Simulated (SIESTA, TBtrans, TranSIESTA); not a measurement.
# Ir(111) with the stacking steps -: electron transport, part 3 of 4

A study of how the conductance of Ir(111) with the stacking steps - changes with the level of theory. The current runs along the third cell vector; the first and last atoms are layers of the leads.

SIESTA 5.4.2, TranSIESTA 5.4.2 and TBtrans 5.4.2; PBE, numerical atomic orbitals (DZP), PseudoDojo norm-conserving files converted to PSML; other levels are named step by step (the session's first sound run).

So far, transmission at the Fermi level: step 4 (T(E) at 0 V, case PBE, DZP) 1.37; step 6 (case basis SZ) 1.54; step 8 (case periodic cell) 1.37. Also open channels of the lead: step 4 1.69; step 6 1.87.

### 10. T(E) at 0 V, case functional LDA

This step: LDA, numerical atomic orbitals (DZP), PseudoDojo norm-conserving files converted to PSML; open system by non-equilibrium Green functions (TBtrans 5.4.2).

TBT.fdf reads:

```
TS.Voltage 0 eV
%block TBT.k
  18 0 0 0.0
  0 18 0 0.0
  0 0 1 0.0
%endblock TBT.k
%block TBT.Contour.line
  from -1.02 eV to 1.02 eV
  delta 0.04 eV
  method mid-rule
%endblock TBT.Contour.line
TBT.T.Bulk true
TBT.DOS.Gf true
TBT.T.Eig 0
TBT.Elecs.Eta 0.0001 eV
%include DEV.fdf
```

Run with:

```bash
$ OMP_NUM_THREADS=1 mpirun -n 4 tbtrans TBT.fdf > lda.tbt0.out
```

The log of the run:

```text
[set-up: chosen lines alone; mixer, timer, moment and ruler lines and repeats of a warning are left out throughout]
                           *  WELCOME TO TBtrans  *
reinit: Reading from file TBT.fdf
reinit: System Label: DEV
tbt: Number of transport k-points = 164
tbt: Electronic temperature (reference)             =  300.0000 K
tbt: No applied bias
tbt:           >> Electrodes <<
tbt: >> Left
tbt:   Chemical shift                               =    0.000000 eV
tbt:   Electronic temperature                       =  300.000000 K
[...]
tbt:   Electronic temperature                       =  300.000000 K
tbt:   Electrode self-energy imaginary Eta          =  0.1000E-03 eV
ts:              >> TBtrans contour <<
 Left principal cell is perfect!
 Right principal cell is perfect!
Region (8): [A]-device
  [ 4 -- 11 ]
  [ 1 -- 3 ]
  [ 4 -- 5 ]
  [ 12 -- 14 ]
  [ 10 -- 11 ]
Region (5): [TRI] device region
tbt: [memory] sum of electrode and sparse: 7.842 MB
tbt: Estimated file size of DEV.TBT.nc: 8.592 MB
[...]
Currents (ensure entire Fermi function window):
Left -> Right, V [V] / I [A]:  0.00000     V /  0.00000     A
Left -> Right, V [V] / P [W]:  0.00000     V /  0.00000     W
```

Run time: 48 s. Hardware: 4 MPI ranks of Arm Neoverse V2, shared host; peak memory 0.21 GiB.

One spin. Transmission against energy, zero at the Fermi level:

```csv
energy (eV),transmission
-1.000,0.992
-0.880,1.08
-0.760,1.16
-0.640,1.20
-0.560,1.20
-0.520,1.14
-0.400,1.19
-0.280,1.13
-0.160,1.14
-0.040,1.32
0.000,1.37
0.040,1.39
0.160,1.47
0.280,1.44
0.400,1.54
0.440,1.61
0.520,1.49
0.640,1.48
0.760,1.32
0.880,1.05
1.000,0.809
```

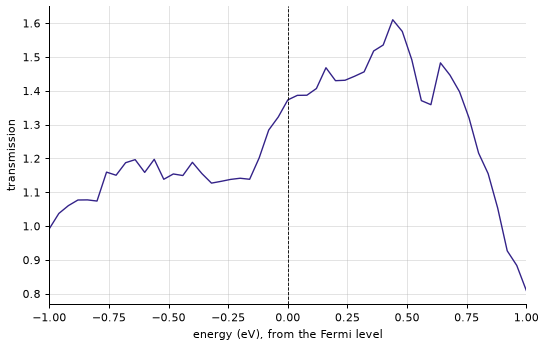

Transmission, plotted against energy.

The conductance is 1.36 G0, within 0.5 % of that of the case PBE, DZP. By hand: Mott's formula S = −(π²k²T/3e) d ln T/dE has the factor 7.33 µV/K × eV at 300 K; T(−0.05 eV) = 1.313 and T(+0.05 eV) = 1.387 give a slope of 0.546 per eV and S ≈ -4.00 µV/K, against -4.15 from the full integral. Per area that is a resistance of 6.2e-4 Ω µm², or 0.111 fΩ m² once the contact resistance of the lead's 1.655 channels (thermal mean) is taken off.

### 11. The junction at zero bias, case basis SZP

This step: PBE, numerical atomic orbitals (SZP), PseudoDojo norm-conserving files converted to PSML; open system by non-equilibrium Green functions (TranSIESTA 5.4.2).

Changed here: basis SZP. A smaller basis is cheaper as a rule and a larger one more complete; the conductance shows what that is worth. The electrode was run again at this level first.

DEV.fdf reads:

```
SystemLabel DEV
NumberOfAtoms 14
NumberOfSpecies 1
%block ChemicalSpeciesLabel
  1 77 Ir
%endblock ChemicalSpeciesLabel
LatticeConstant 1.0 Ang
%block LatticeVectors
  2.736503 0.000000 0.000000
  1.368252 2.369881 0.000000
  0.000000 0.000000 31.280838
%endblock LatticeVectors
AtomicCoordinatesFormat Ang
%block AtomicCoordinatesAndAtomicSpecies
  0.000000 0.000000 1.117173 1
  1.368252 0.789960 3.351518 1
  2.736503 1.579921 5.585864 1
  0.000000 0.000000 7.820209 1
  1.368252 0.789960 10.054555 1
  2.736503 1.579921 12.288900 1
  1.368252 0.789960 14.523246 1
  2.736503 1.579921 16.757592 1
  0.000000 0.000000 18.991937 1
  1.368252 0.789960 21.226283 1
  2.736503 1.579921 23.460628 1
  0.000000 0.000000 25.694974 1
  1.368252 0.789960 27.929319 1
  2.736503 1.579921 30.163665 1
%endblock AtomicCoordinatesAndAtomicSpecies
XC.Functional GGA
XC.Authors PBE
PAO.BasisSize SZP
PAO.EnergyShift 0.01 Ry
PAO.SplitNorm 0.15
Mesh.Cutoff 300 Ry
ElectronicTemperature 300 K
Spin non-polarized
MaxSCFIterations 200
SCF.MustConverge true
SCF.DM.Tolerance 0.002
SCF.H.Tolerance 0.03 eV
TS.SCF.DM.Tolerance 0.0001
TS.SCF.H.Tolerance 2.205e-04 Ry
SCF.Mixer.Method Pulay
SCF.Mixer.Weight 0.05
SCF.Mixer.History 10
WriteMullikenPop 1
%block kgrid.MonkhorstPack
  10 0 0 0.0
  0 10 0 0.0
  0 0 2 0.0
%endblock kgrid.MonkhorstPack
%block TS.Elecs
  Left
  Right
%endblock TS.Elecs
%block TS.Elec.Left
  HS ELEC.TSHS
  DM-init bulk
  chemical-potential Left
  semi-inf-direction -A3
  electrode-position 1
  bulk true
  Eta 0.0001 eV
  Out-of-core true
  tbt.Out-of-core false
%endblock TS.Elec.Left
%block TS.Elec.Right
  HS ELEC.TSHS
  DM-init bulk
  chemical-potential Right
  semi-inf-direction +A3
  electrode-position end -1
  bulk true
  Eta 0.0001 eV
  Out-of-core true
  tbt.Out-of-core false
%endblock TS.Elec.Right
%block TS.ChemPots
  Left
  Right
%endblock TS.ChemPots
%block TS.ChemPot.Left
  mu V/2
  contour.eq
    begin
      C-Left
      T-Left
    end
%endblock TS.ChemPot.Left
%block TS.Contour.C-Left
  part circle
  from -120.0 eV + V/2 to -10 kT + V/2
  points 40
  method g-legendre
%endblock TS.Contour.C-Left
%block TS.Contour.T-Left
  part tail
  from prev to inf
  points 10
  method g-fermi
%endblock TS.Contour.T-Left
%block TS.ChemPot.Right
  mu -V/2
  contour.eq
    begin
      C-Right
      T-Right
    end
%endblock TS.ChemPot.Right
%block TS.Contour.C-Right
  part circle
  from -120.0 eV - V/2 to -10 kT - V/2
  points 40
  method g-legendre
%endblock TS.Contour.C-Right
%block TS.Contour.T-Right
  part tail
  from prev to inf
  points 10
  method g-fermi
%endblock TS.Contour.T-Right
TS.Elecs.Neglect.Principal true
TS.Contours.Eq.Pole 2.5 eV
%block TS.Contours.nEq
  neq
%endblock TS.Contours.nEq
%block TS.Contour.nEq.neq
  part line
  from -|V|/2 - 5 kT to |V|/2 + 5 kT
  delta 0.02 eV
  method mid-rule
%endblock TS.Contour.nEq.neq
Diag.ParallelOverK true
SaveElectrostaticPotential true
DM.UseSaveDM true
SolutionMethod transiesta
TS.Voltage 0 eV
TS.SCF.dQ.Converge false
TS.Contours.nEq.Eta 0.005 eV
```

Run with:

```bash
$ OMP_NUM_THREADS=1 mpirun -n 4 siesta DEV.fdf > szp.scf0.out
```

The log of the run:

```text
[...]
initatomlists: Number of atoms, orbitals, and projectors:     14   182   448
siesta: k-grid: Number of k-points = 116
ts: Voltage                                         =    0.0000 Volts
Attempting to read DM, EDM from TSDE file... Failed...
Attempting to read DM from file... Failed...
InitMesh: MESH = 30 x 30 x 360 = 324000
[...]
iscf     Eharris(eV)        E_KS(eV)     FreeEng(eV)     dDmax    Ef(eV) dHmax(eV)
[...]
ts-scf:   11   -50073.445772   -50073.463213   -50073.463213  0.000405 -2.054100  0.358188
[...]
ts-scf:   13   -50073.465338   -50073.469646   -50073.469646  0.000138 -2.054100  0.001620
ts-q:   135.255    50.255     0.745    50.255     0.745  0.527E-03
ts-scf:   14   -50073.471005   -50073.470304   -50073.470304  0.000009 -2.054100  0.000629
[...]
SCF Convergence by DM+H criterion
max |DM_out - DM_in|         :     0.0000088517
max |H_out - H_in|      (eV) :     0.0006294457
     Q(TS) - Q(dev)          :     0.0005266865
SCF cycle converged after 14 iterations
Total charge                  [Q]  :    238.00053
Excess charge                [dQ]  :  5.26686E-04
siesta:         Total =  -43841.767002
siesta:         Fermi =      -2.054100
Job completed
```

The job ended after 44 s (4 MPI ranks; peak memory 0.81 GiB).

The open region is not held to a fixed charge; it ends 5.3e-4 electron over neutrality, which is small.

### 12. Transmission at zero bias, case basis SZP

This step: PBE, numerical atomic orbitals (SZP), PseudoDojo norm-conserving files converted to PSML; open system by non-equilibrium Green functions (TBtrans 5.4.2).

TBT.fdf is that of step 10.

Run with:

```bash
$ OMP_NUM_THREADS=1 mpirun -n 4 tbtrans TBT.fdf > szp.tbt0.out
```

The log of the run:

```text
[set-up: chosen lines alone; mixer, timer, moment and ruler lines and repeats of a warning are left out throughout]
                           *  WELCOME TO TBtrans  *
reinit: Reading from file TBT.fdf
reinit: System Label: DEV
tbt: Number of transport k-points = 164
tbt: Electronic temperature (reference)             =  300.0000 K
tbt: No applied bias
tbt:           >> Electrodes <<
tbt: >> Left
tbt:   Chemical shift                               =    0.000000 eV
tbt:   Electronic temperature                       =  300.000000 K
[...]
tbt:   Electronic temperature                       =  300.000000 K
tbt:   Electrode self-energy imaginary Eta          =  0.1000E-03 eV
ts:              >> TBtrans contour <<
 Left principal cell is perfect!
 Right principal cell is perfect!
Region (8): [A]-device
  [ 4 -- 11 ]
  [ 1 -- 3 ]
  [ 4 -- 5 ]
  [ 12 -- 14 ]
  [ 10 -- 11 ]
Region (5): [TRI] device region
tbt: [memory] sum of electrode and sparse: 3.746 MB
tbt: Estimated file size of DEV.TBT.nc: 5.912 MB
[...]
Currents (ensure entire Fermi function window):
Left -> Right, V [V] / I [A]:  0.00000     V /  0.00000     A
Left -> Right, V [V] / P [W]:  0.00000     V /  0.00000     W
```

The job ended after 19 s (4 MPI ranks; peak memory 0.21 GiB).

One spin. Table of transmission by energy, zero at the Fermi level:

```csv
energy (eV),transmission
-1.000,1.03
-0.840,1.06
-0.680,1.17
-0.640,1.18
-0.520,1.13
-0.400,1.17
-0.240,1.12
-0.080,1.26
0.000,1.35
0.080,1.36
0.240,1.38
0.400,1.52
0.440,1.52
0.520,1.48
0.640,1.46
0.680,1.43
0.840,1.18
1.000,0.816
```

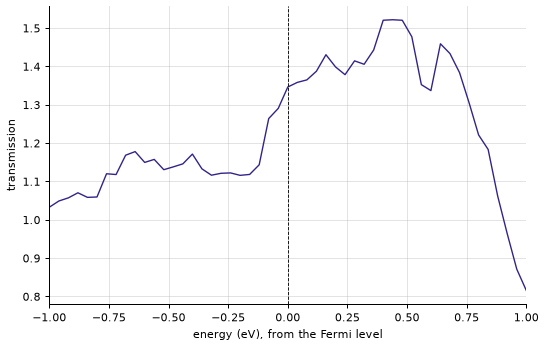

Transmission against energy.

The conductance is 1.33 G0, 1.8 % under that of the case PBE, DZP. Per area that is a resistance of 6.3e-4 Ω µm², or 0.124 fΩ m² once the contact resistance of the lead's 1.653 channels (thermal mean) is taken off.

### 13. Levels compared

This step: transmission of one junction over levels of basis, functional and code, with cost (SIESTA post-processed).

The levels are set side by side. They share one geometry, unless a row names other leads, so they differ by the settings that each row names.

Times from shared hosts. Ladder, by row:

```csv
level,program,"T at E_F, sum over listed spins",conductance (G0),r.m.s. of T(E) from the first row,"core-minutes, all zero-bias steps"
"PBE, DZP",TBtrans,1.369,1.352,0,10.86
basis SZ,TBtrans,1.537,1.526,0.4909,2.45
periodic cell,TBtrans,1.366,1.352,0.003172,8.62
functional LDA,TBtrans,1.373,1.356,0.01516,10.28
basis SZP,TBtrans,1.346,1.328,0.03113,4.56
```

1e-10 stands for smaller values and for energies where a level's lead has no channel. Table of transmission by energy, zero at the Fermi level:

```csv
energy (eV),"PBE, DZP",basis SZ,periodic cell,functional LDA,basis SZP
-1.000,0.991,1.88,0.989,0.992,1.03
-0.800,1.07,1.85,1.07,1.07,1.06
-0.600,1.17,1.67,1.17,1.16,1.15
-0.560,1.20,1.66,1.20,1.20,1.16
-0.400,1.19,1.42,1.18,1.19,1.17
-0.200,1.14,1.57,1.14,1.14,1.12
0.000,1.37,1.54,1.37,1.37,1.35
0.200,1.42,1.41,1.42,1.43,1.40
0.400,1.55,1.22,1.55,1.54,1.52
0.440,1.61,1.18,1.61,1.61,1.52
0.600,1.35,0.900,1.35,1.36,1.34
0.640,1.48,0.824,1.48,1.48,1.46
0.800,1.19,0.664,1.20,1.22,1.22
1.000,0.796,0.486,0.803,0.809,0.816
```

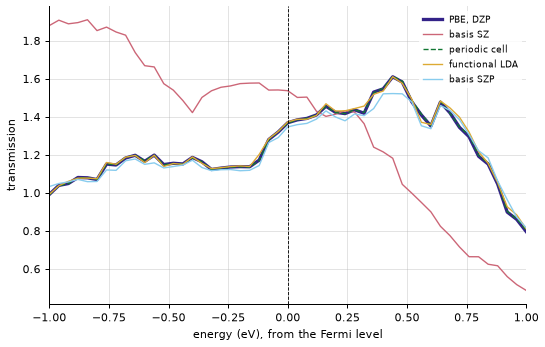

Transmission against energy.

### 14. The electrode run with other settings

This step: PBE, numerical atomic orbitals (DZP), PseudoDojo norm-conserving files converted to PSML; periodic bulk run (SIESTA 5.4.2).

System of this step: principal layer of the lead. The cell holds 3 atoms: 3 Ir. Cell: a = 2.737 Å, b = 2.737 Å, c = 6.703 Å, α = 90.0°, β = 90.0°, γ = 60.0°. The structure's axis is c.

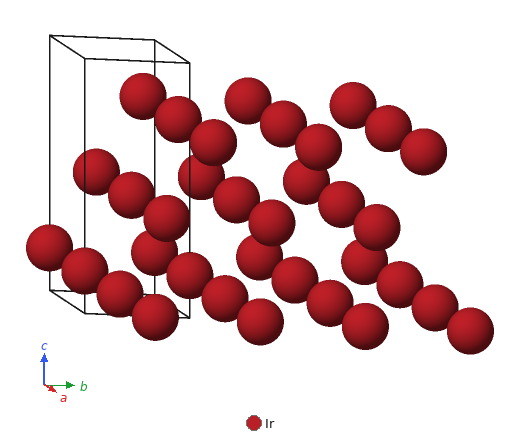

The cell of this step (iridium red). 3×3×1 cells are drawn. Some periodic images of atoms are drawn too.

ELEC.fdf reads:

```
SystemLabel ELEC
NumberOfAtoms 3
NumberOfSpecies 1
%block ChemicalSpeciesLabel
  1 77 Ir
%endblock ChemicalSpeciesLabel
LatticeConstant 1.0 Ang
%block LatticeVectors
  2.736503 0.000000 0.000000
  1.368252 2.369881 0.000000
  0.000000 0.000000 6.703037
%endblock LatticeVectors
AtomicCoordinatesFormat Ang
%block AtomicCoordinatesAndAtomicSpecies
  0.000000 0.000000 1.117173 1
  1.368252 0.789960 3.351518 1
  2.736503 1.579921 5.585864 1
%endblock AtomicCoordinatesAndAtomicSpecies
XC.Functional GGA
XC.Authors PBE
PAO.BasisSize DZP
PAO.EnergyShift 0.01 Ry
PAO.SplitNorm 0.15
Mesh.Cutoff 20 Ry
ElectronicTemperature 300 K
Spin non-polarized
MaxSCFIterations 100
SCF.MustConverge true
SCF.DM.Tolerance 0.0001
SCF.H.Tolerance 0.001 eV
SCF.Mixer.Method Pulay
SCF.Mixer.Weight 0.05
SCF.Mixer.History 10
WriteMullikenPop 1
%block kgrid.MonkhorstPack
  10 0 0 0.0
  0 10 0 0.0
  0 0 14 0.0
%endblock kgrid.MonkhorstPack
Diag.ParallelOverK true
TS.HS.Save true
TS.DE.Save true
```

Run with:

```bash
$ OMP_NUM_THREADS=1 mpirun -n 4 siesta ELEC.fdf > dzp.v0.lead.out
```

The log of the run:

```text
[set-up: chosen lines alone; mixer, timer, moment and ruler lines and repeats of a warning are left out throughout]
                           *  WELCOME TO SIESTA  *
reinit: Reading from file ELEC.fdf
reinit: System Label: ELEC
Semicore shell(s) with  8 electrons included in the valence for Ir
%block PAO.Basis                 # Define Basis set
# WARNING: This information might be incomplete!
Ir                    5                    # Species label, number of l-shells
 n=5   0   1                         # n, l, Nzeta
   2.552
   1.000
 n=6   0   2                         # n, l, Nzeta
   5.960      4.325
   1.000      1.000
 n=5   1   1                         # n, l, Nzeta
   3.009
   1.000
 n=6   1   1                         # n, l, Nzeta
   5.960
   1.000
 n=5   2   2                         # n, l, Nzeta
   4.830      3.273
   1.000      1.000
%endblock PAO.Basis
siesta: System type = bulk
initatomlists: Number of atoms, orbitals, and projectors:      3    57    96
redata: Spin configuration                          = none
redata: Mesh Cutoff                                 =    20.0000 Ry
redata: Max. number of SCF Iter                     =      100
Total number of electrons:    51.000000
siesta: k-grid: Number of k-points = 760
Attempting to read DM from file... Failed...
InitMesh: MESH = 8 x 8 x 20 = 1280
InitMesh: Mesh cutoff (required, used) =    20.000    24.605 Ry
[...]
iscf     Eharris(eV)        E_KS(eV)     FreeEng(eV)     dDmax    Ef(eV) dHmax(eV)
   scf:    1    -9457.173704    -9396.999393    -9397.005300  2.646515  0.676437 10.816360
   scf:    2    -9399.023778    -9398.045375    -9398.051333  0.077703  0.488499  8.780317
   scf:    3    -9402.559328    -9400.489172    -9400.495625  0.217896 -0.164087  5.585671
   scf:    4    -9403.118146    -9402.246291    -9402.252540  0.379137 -1.357496  0.098179
   scf:    5    -9402.247552    -9402.246952    -9402.253188  0.001723 -1.352301  0.091202
   scf:    6    -9402.252440    -9402.249947    -9402.256007  0.014850 -1.351520  0.063661
   scf:    7    -9402.248526    -9402.249674    -9402.255741  0.004339 -1.343243  0.141558
   scf:    8    -9402.250094    -9402.250110    -9402.256169  0.005682 -1.345734  0.046999
   scf:    9    -9402.250096    -9402.250127    -9402.256188  0.001345 -1.347749  0.032431
   scf:   10    -9402.250068    -9402.250136    -9402.256195  0.001959 -1.349558  0.023281
   scf:   11    -9402.250154    -9402.250153    -9402.256214  0.000615 -1.349730  0.003029
   scf:   12    -9402.250150    -9402.250153    -9402.256214  0.000645 -1.350315  0.004757
   scf:   13    -9402.250154    -9402.250154    -9402.256215  0.000122 -1.350325  0.000378
   scf:   14    -9402.250154    -9402.250154    -9402.256215  0.000031 -1.350363  0.000166
SCF Convergence by DM+H criterion
max |DM_out - DM_in|         :     0.0000311410
max |H_out - H_in|      (eV) :     0.0001661229
SCF cycle converged after 14 iterations
[...]
siesta: E_KS(eV) =            -9402.2502
[...]
Max    8.938084    constrained
[...]
siesta: Final energy (eV):
siesta:  Band Struct. =   -1628.757139
siesta:       Kinetic =    2623.881668
siesta:       Hartree =    1209.246917
siesta:         Edftu =       0.000000
siesta:       Eso     =       0.000000
siesta:    Ext. field =       0.000000
siesta:         Exch. =   -1675.289647
siesta:         Corr. =    -111.689655
siesta:     Bulk bias =       0.000000
siesta:   Exch.-corr. =   -1786.979302
siesta:  Ion-electron =   -5401.243251
siesta:       Ion-ion =   -6047.156186
siesta:       Ekinion =       0.000000
siesta: D3 dispersion =       0.000000
siesta:         Total =   -9402.250154
siesta:         Fermi =      -1.350363
siesta: Atomic forces (eV/Ang):
siesta:      1    0.005178    0.002989   -6.972915
siesta:      2   -0.068157   -0.039402   -0.672108
siesta:      3    0.123827    0.071549    8.938084
siesta: ----------------------------------------
siesta:    Tot    0.060848    0.035135    1.293061
[...]
WARNING: BASIS_ENTHALPY and BASIS_HARRIS_ENTHALPY files are deprecated. They will be removed in future releases.
[...]
Mulliken Atomic Populations:
Atom #   charge [q] valence [e]  Species
     1    -0.178910   17.178910  Ir
     2     0.239894   16.760106  Ir
     3    -0.060984   17.060984  Ir
--------------------
 Total     0.000000
[...]
Job completed
Job completed
```

Run time: 11 s. Hardware: 4 MPI ranks; peak memory 0.6 GiB.

The run finished. A setting was moved off its sound value on purpose, so it serves as a test and not as the result.

The fault put into the input: a real-space mesh far too coarse (mesh = 20).

The mesh can't hold the hard parts of the density, so energies and potentials ripple from atom to atom; 250 to 300 Ry serves these files.

(Continued in part 4 of 4.)

[Logs are printed without paths, hosts, clocks, repeated set-up lines and the standing remarks that a program may print on its own settings, such as how far it seeks lower states.]

[Hosts, paths, dates, database ids (printed as entryN), source tags and the programs' standing remarks are cut or masked in the printed files.]

[The hand estimate by Mott's formula is printed only where it lies within 25 % of the full integral.]
